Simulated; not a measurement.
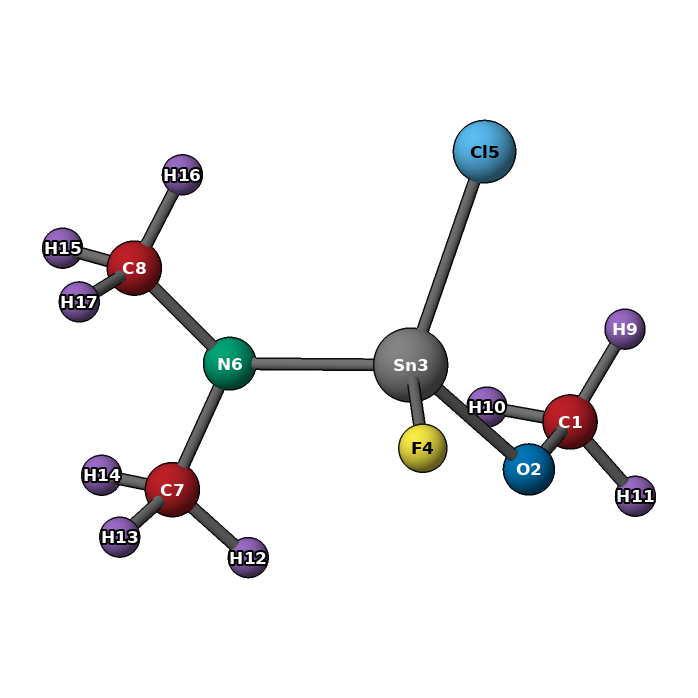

The questions are on Mulliken charges. The geometry was computed by an optimisation with PBE0-D4/def2-TZVP. No frequency run is at hand to confirm it as a minimum. Properties computed with RKS PBE0-D4/def2-TZVP, core potentials on Sn.

**Which atom carries the highest charge (most positive or least negative)?**

Sn3 (1.31 e).

**And the lowest?**

O2 (−0.50 e).

List the Mulliken charges.

```json
{"atom": "C1", "value (e)": "−0.21"}
{"atom": "O2", "value (e)": "−0.50"}
{"atom": "Sn3", "value (e)": "1.31"}
{"atom": "F4", "value (e)": "−0.47"}
{"atom": "Cl5", "value (e)": "−0.34"}
{"atom": "N6", "value (e)": "−0.35"}
{"atom": "C7", "value (e)": "−0.31"}
{"atom": "C8", "value (e)": "−0.30"}
{"atom": "H9", "value (e)": "0.13"}
{"atom": "H10", "value (e)": "0.12"}
{"atom": "H11", "value (e)": "0.13"}
{"atom": "H12", "value (e)": "0.15"}
{"atom": "H13", "value (e)": "0.13"}
{"atom": "H14", "value (e)": "0.13"}
{"atom": "H15", "value (e)": "0.13"}
{"atom": "H16", "value (e)": "0.14"}
{"atom": "H17", "value (e)": "0.13"}
```

Mulliken values depend strongly on the basis set and can even reverse the polarity of a bond.

The PBE0-D4/def2-TZVP relaxation behind this (17 atoms in its input) needed 22 s on one NVIDIA H100 GPU, with 3 threads (processor not recorded). The GPU was shared, and the program was a development build.
